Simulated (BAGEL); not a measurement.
# C6H12Cl4Si4 (SMILES Cl[Si@]12C[Si@]3(Cl)C[Si@](Cl)(C1)C[Si@](Cl)(C2)C3): levels of theory compared

Wanted: a comparison of 6 runs (HF/STO-3G, HF/3-21G, HF/def2-SVP, B3LYP/6-31G*, PBE0/6-31G*, RI-MP2/STO-3G) of C6H12Cl4Si4. 

The results are computed with BAGEL 1.2.2.

### 1 The structure to begin with

C6H12Cl4Si4 has 26 atoms, charge 0, and is taken as a singlet. SMILES: `Cl[Si@]12C[Si@]3(Cl)C[Si@](Cl)(C1)C[Si@](Cl)(C2)C3`. The shape is that of a GFN2-xTB optimisation. This is one conformer, not always the lowest.

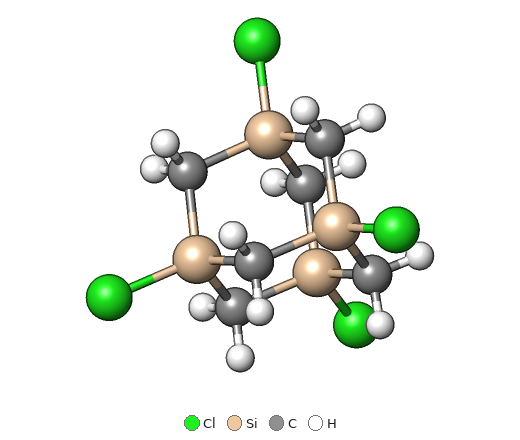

Viewed from a chosen angle; chlorine green, silicon light orange, carbon grey, hydrogen white.

### 2 A single-point energy at HF/STO-3G (density fitting with cc-pv5z-jkfit) (run 1)

Input file input.json:

```json
{ "bagel": [

{
  "title": "molecule",
  "basis": "sto-3g",
  "df_basis": "cc-pv5z-jkfit",
  "geometry": [
    { "atom": "Cl", "xyz": [    -7.48019741,     0.19719292,     0.01763114 ] },
    { "atom": "Si", "xyz": [    -3.63284730,     0.09526109,     0.00805023 ] },
    { "atom": "C", "xyz": [    -2.30102502,     3.25034783,    -1.08462721 ] },
    { "atom": "Si", "xyz": [     1.29355533,     3.20977541,    -1.10889129 ] },
    { "atom": "Cl", "xyz": [     2.66300205,     6.60920374,    -2.28454660 ] },
    { "atom": "C", "xyz": [     2.39416962,     0.58957565,    -3.31032774 ] },
    { "atom": "Si", "xyz": [     1.13810646,    -2.60995744,    -2.25773139 ] },
    { "atom": "Cl", "xyz": [     2.34237222,    -5.37487243,    -4.64923649 ] },
    { "atom": "C", "xyz": [    -2.45396055,    -2.47351922,    -2.21332283 ] },
    { "atom": "C", "xyz": [     2.30195098,    -3.25042342,     1.08268079 ] },
    { "atom": "Si", "xyz": [     1.20056190,    -0.69507906,     3.35885591 ] },
    { "atom": "Cl", "xyz": [     2.47283891,    -1.43105180,     6.91586849 ] },
    { "atom": "C", "xyz": [    -2.39233658,    -0.59112523,     3.31170724 ] },
    { "atom": "C", "xyz": [     2.45174957,     2.47482313,     2.21388974 ] },
    { "atom": "H", "xyz": [    -3.00827392,     3.69432009,    -2.96452676 ] },
    { "atom": "H", "xyz": [    -2.97512812,     4.75765008,     0.14201292 ] },
    { "atom": "H", "xyz": [     1.77755198,     0.98577563,    -5.23233039 ] },
    { "atom": "H", "xyz": [     4.44981369,     0.54705682,    -3.37446504 ] },
    { "atom": "H", "xyz": [    -3.16491331,    -2.13505037,    -4.11368811 ] },
    { "atom": "H", "xyz": [    -3.21608710,    -4.29680257,    -1.64219090 ] },
    { "atom": "H", "xyz": [     4.35589431,    -3.36316448,     1.09861118 ] },
    { "atom": "H", "xyz": [     1.63087144,    -5.08850333,     1.71708075 ] },
    { "atom": "H", "xyz": [    -3.06876405,     0.84019113,     4.62508579 ] },
    { "atom": "H", "xyz": [    -3.15234663,    -2.37950534,     3.98645285 ] },
    { "atom": "H", "xyz": [     1.86504630,     3.96509894,     3.50464828 ] },
    { "atom": "H", "xyz": [     4.50841410,     2.47282002,     2.25332833 ] }
  ]
},

{
  "title": "hf"
},

{
  "title": "print",
  "file": "orbitals.molden",
  "orbitals": "true"
}

]}
```

Run with:

```sh
$ BAGEL_NUM_THREADS=1 BAGEL input.json > input.out
```

The program printed:

```text
* using 1 threads per process

  ===============================================================
  ===============================================================

  *** Geometry ***

  { "atom" : "Cl", "xyz" : [     -7.480197,      0.197193,      0.017631 ] },
  { "atom" : "Si", "xyz" : [     -3.632847,      0.095261,      0.008050 ] },
  { "atom" : "C", "xyz" : [     -2.301025,      3.250348,     -1.084627 ] },
[... 22 lines of this table left out ...]
  { "atom" : "H", "xyz" : [      4.508414,      2.472820,      2.253328 ] },

  Number of auxiliary basis functions:     3320

  Since a DF basis is specified, we compute 2- and 3-index integrals:
    o Being stored without compression. Storage requirement is 0.345 GB

  Number of basis functions:      114
  Number of electrons      :      172

    * METHOD: MOLECULE                            39.58

  *** RHF ***

  === Nuclear Repulsion ===
  2029.8062822660

      * DIIS with orbital gradients will be used.

  === RHF iteration (sto-3g) ===
      0      -3192.50707437          0.00482170           5.62
      1      -3192.67468082          0.00114232           5.47
      2      -3192.68252138          0.00027573           5.42
[... 5 lines of this table left out ...]
      8      -3192.68321897          0.00000001           5.43
    * SCF iteration converged.

    * Permanent dipole moment:
           (    0.000170,     0.000128,    -0.000545) a.u.

    * METHOD: HF                                  56.47

    * METHOD: PRINT                                0.01

  ===============================================================
```

It took 97 s on 1 thread of Intel Xeon 6975P-C (Granite Rapids), shared host; peak memory 2.1 GiB.

### 3 The energy at HF/3-21G (density fitting with cc-pv5z-jkfit) (run 2)

Input file input.json:

```json
{ "bagel" : [

{
  "title" : "molecule",
  "basis" : "3-21g",
  "df_basis" : "cc-pv5z-jkfit",
  "angstrom" : "false",
  "geometry" : [
    { "atom" : "Cl", "xyz" : [ -7.48019741,  0.19719292,  0.01763114 ] },
    { "atom" : "Si", "xyz" : [ -3.63284730,  0.09526109,  0.00805023 ] },
    { "atom" : "C", "xyz" : [ -2.30102502,  3.25034783, -1.08462721 ] },
    { "atom" : "Si", "xyz" : [  1.29355533,  3.20977541, -1.10889129 ] },
    { "atom" : "Cl", "xyz" : [  2.66300205,  6.60920374, -2.28454660 ] },
    { "atom" : "C", "xyz" : [  2.39416962,  0.58957565, -3.31032774 ] },
    { "atom" : "Si", "xyz" : [  1.13810646, -2.60995744, -2.25773139 ] },
    { "atom" : "Cl", "xyz" : [  2.34237222, -5.37487243, -4.64923649 ] },
    { "atom" : "C", "xyz" : [ -2.45396055, -2.47351922, -2.21332283 ] },
    { "atom" : "C", "xyz" : [  2.30195098, -3.25042342,  1.08268079 ] },
    { "atom" : "Si", "xyz" : [  1.20056190, -0.69507906,  3.35885591 ] },
    { "atom" : "Cl", "xyz" : [  2.47283891, -1.43105180,  6.91586849 ] },
    { "atom" : "C", "xyz" : [ -2.39233658, -0.59112523,  3.31170724 ] },
    { "atom" : "C", "xyz" : [  2.45174957,  2.47482313,  2.21388974 ] },
    { "atom" : "H", "xyz" : [ -3.00827392,  3.69432009, -2.96452676 ] },
    { "atom" : "H", "xyz" : [ -2.97512812,  4.75765008,  0.14201292 ] },
    { "atom" : "H", "xyz" : [  1.77755198,  0.98577563, -5.23233039 ] },
    { "atom" : "H", "xyz" : [  4.44981369,  0.54705682, -3.37446504 ] },
    { "atom" : "H", "xyz" : [ -3.16491331, -2.13505037, -4.11368811 ] },
    { "atom" : "H", "xyz" : [ -3.21608710, -4.29680257, -1.64219090 ] },
    { "atom" : "H", "xyz" : [  4.35589431, -3.36316448,  1.09861118 ] },
    { "atom" : "H", "xyz" : [  1.63087144, -5.08850333,  1.71708075 ] },
    { "atom" : "H", "xyz" : [ -3.06876405,  0.84019113,  4.62508579 ] },
    { "atom" : "H", "xyz" : [ -3.15234663, -2.37950534,  3.98645285 ] },
    { "atom" : "H", "xyz" : [  1.86504630,  3.96509894,  3.50464828 ] },
    { "atom" : "H", "xyz" : [  4.50841410,  2.47282002,  2.25332833 ] }
  ]
},
{
  "title" : "hf"
},
{
  "title" : "print",
  "file" : "orbitals.molden",
  "orbitals" : "true"
}

]}
```

Run with:

```sh
$ BAGEL_NUM_THREADS=1 BAGEL input.json > input.out
```

The program printed:

```text
* using 1 threads per process

  ===============================================================
  ===============================================================

  *** Geometry ***

  { "atom" : "Cl", "xyz" : [     -7.480197,      0.197193,      0.017631 ] },
  { "atom" : "Si", "xyz" : [     -3.632847,      0.095261,      0.008050 ] },
  { "atom" : "C", "xyz" : [     -2.301025,      3.250348,     -1.084627 ] },
[... 22 lines of this table left out ...]
  { "atom" : "H", "xyz" : [      4.508414,      2.472820,      2.253328 ] },

  Number of auxiliary basis functions:     3320

  Since a DF basis is specified, we compute 2- and 3-index integrals:
    o Being stored without compression. Storage requirement is 0.880 GB

  Number of basis functions:      182
  Number of electrons      :      172

    * METHOD: MOLECULE                            38.09

  *** RHF ***

  === Nuclear Repulsion ===
  2029.8062822660

      * DIIS with orbital gradients will be used.

  === RHF iteration (3-21g) ===
      0      -3211.84814793          0.00762866           8.85
      1      -3212.07447619          0.00238294           8.87
      2      -3212.09561539          0.00050004           9.02
[... 6 lines of this table left out ...]
      9      -3212.09699413          0.00000001           8.90
    * SCF iteration converged.

    * Permanent dipole moment:
           (    0.000265,    -0.000076,    -0.000668) a.u.

    * METHOD: HF                                 101.33

    * METHOD: PRINT                                0.03

  ===============================================================
```

Wall time 2.3 min (1 thread of Intel Xeon 6975P-C (Granite Rapids), shared host); peak memory 3.5 GiB.

Runs 3 to 5 aren't shown in full; the table further down has their settings and results.

### 4 Energy and forces at RI-MP2/STO-3G (density fitting with cc-pv5z-jkfit, cc-pv5z-ri for correlation) (run 6)

Input file job.json:

```json
{ "bagel" : [

{
  "title" : "molecule",
  "basis" : "sto-3g",
  "df_basis" : "cc-pv5z-jkfit",
  "angstrom" : "true",
  "geometry" : [
    { "atom" : "Cl", "xyz" : [   -3.958350,    0.104350,    0.009330 ] },
    { "atom" : "Si", "xyz" : [   -1.922420,    0.050410,    0.004260 ] },
    { "atom" : "C", "xyz" : [   -1.217650,    1.720010,   -0.573960 ] },
    { "atom" : "Si", "xyz" : [    0.684520,    1.698540,   -0.586800 ] },
    { "atom" : "Cl", "xyz" : [    1.409200,    3.497440,   -1.208930 ] },
    { "atom" : "C", "xyz" : [    1.266940,    0.311990,   -1.751750 ] },
    { "atom" : "Si", "xyz" : [    0.602260,   -1.381130,   -1.194740 ] },
    { "atom" : "Cl", "xyz" : [    1.239530,   -2.844260,   -2.460270 ] },
    { "atom" : "C", "xyz" : [   -1.298580,   -1.308930,   -1.171240 ] },
    { "atom" : "C", "xyz" : [    1.218140,   -1.720050,    0.572930 ] },
    { "atom" : "Si", "xyz" : [    0.635310,   -0.367820,    1.777430 ] },
    { "atom" : "Cl", "xyz" : [    1.308570,   -0.757280,    3.659720 ] },
    { "atom" : "C", "xyz" : [   -1.265970,   -0.312810,    1.752480 ] },
    { "atom" : "C", "xyz" : [    1.297410,    1.309620,    1.171540 ] },
    { "atom" : "H", "xyz" : [   -1.591910,    1.954950,   -1.568760 ] },
    { "atom" : "H", "xyz" : [   -1.574370,    2.517640,    0.075150 ] },
    { "atom" : "H", "xyz" : [    0.940640,    0.521650,   -2.768830 ] },
    { "atom" : "H", "xyz" : [    2.354740,    0.289490,   -1.785690 ] },
    { "atom" : "H", "xyz" : [   -1.674800,   -1.129820,   -2.176870 ] },
    { "atom" : "H", "xyz" : [   -1.701880,   -2.273770,   -0.869010 ] },
    { "atom" : "H", "xyz" : [    2.305040,   -1.779710,    0.581360 ] },
    { "atom" : "H", "xyz" : [    0.863020,   -2.692720,    0.908640 ] },
    { "atom" : "H", "xyz" : [   -1.623920,    0.444610,    2.447490 ] },
    { "atom" : "H", "xyz" : [   -1.668150,   -1.259180,    2.109540 ] },
    { "atom" : "H", "xyz" : [    0.986940,    2.098240,    1.854580 ] },
    { "atom" : "H", "xyz" : [    2.385750,    1.308560,    1.192410 ] }
  ]
},
{
  "title" : "force",
  "method" : [
    { "title" : "mp2", "ncore" : 46, "aux_basis" : "cc-pv5z-ri" }
  ]
}

]}
```

Run with:

```sh
$ BAGEL_NUM_THREADS=1 BAGEL job.json > job.out
```

The program printed:

```text
* using 1 threads per process

  ===============================================================
  ===============================================================

  *** Geometry ***

  { "atom" : "Cl", "xyz" : [     -7.480197,      0.197193,      0.017631 ] },
  { "atom" : "Si", "xyz" : [     -3.632847,      0.095261,      0.008050 ] },
  { "atom" : "C", "xyz" : [     -2.301025,      3.250348,     -1.084627 ] },
[... 22 lines of this table left out ...]
  { "atom" : "H", "xyz" : [      4.508414,      2.472820,      2.253328 ] },

[... 25 lines left out ...]
    * SCF iteration converged.
[... 1 line left out ...]
    * Permanent dipole moment:
[... 13 lines left out ...]
      MP2 correlation energy:   -0.4717410754
[... 1 line left out ...]
    * Permanent dipole moment: MP2 unrelaxed
[... 11 lines left out ...]
    * Permanent dipole moment: MP2 relaxed
[... 109 lines left out ...]
    * METHOD: FORCE                              213.64

  ===============================================================
```

Wall time 4.3 min (1 thread of Intel Xeon 6975P-C (Granite Rapids), shared host); peak memory 4.9 GiB.

### 5 The series

| run | level | task | fitting correlation | energy (Eh) | dipole moment (D) | HOMO energy (eV) | LUMO energy (eV) | wall time |
| --- | --- | --- | --- | --- | --- | --- | --- | --- |
| 1 | HF/STO-3G (density fitting with cc-pv5z-jkfit) | energy | – | -3192.683219 | 0.00 | -9.83 | 7.17 | 97 s |
| 2 | HF/3-21G (density fitting with cc-pv5z-jkfit) | energy | – | -3212.096994 | 0.00 | -11.59 | 2.50 | 2.3 min |
| 3 | HF/def2-SVP (density fitting with cc-pv5z-jkfit) | energy | – | -3227.181823 | 0.00 | -11.16 | 3.13 | 4.1 min |
| 4 | B3LYP/6-31G* (density fitting with cc-pv5z-jkfit, spherical functions) | energy | – | -3234.958206 | 0.00 | -7.90 | -0.69 | 7.8 min |
| 5 | PBE0/6-31G* (density fitting with cc-pv5z-jkfit, spherical functions) | energy | – | -3233.495852 | 0.00 | -8.20 | -0.65 | 8.1 min |
| 6 | RI-MP2/STO-3G (density fitting with cc-pv5z-jkfit, cc-pv5z-ri for correlation) | gradient | cc-pv5z-ri | -3193.154960 | 0.00 | – | – | 4.3 min |

### 6 What came out

```
                                                      quantity           value
                                           run 6: total energy  -3193.15496 Eh
run 6: dipole moment (of the density that the program reports)          0.00 D
           run 6: correlation energy (46 core orbitals frozen)      -471.7 mEh
                               run 6: largest force on an atom      2.301 eV/Å
```

Over runs 1, 2, 3, 4, 5 the HOMO–LUMO gap runs from 7.21 eV (B3LYP/6-31G*) to 17.00 eV (HF/STO-3G). The two ends differ in method and basis. Totals of different functionals can't be ranked against each other. In runs 1, 6 the basis is minimal, so the values are rough. All runs together took 28 min, the longest 8.1 min.
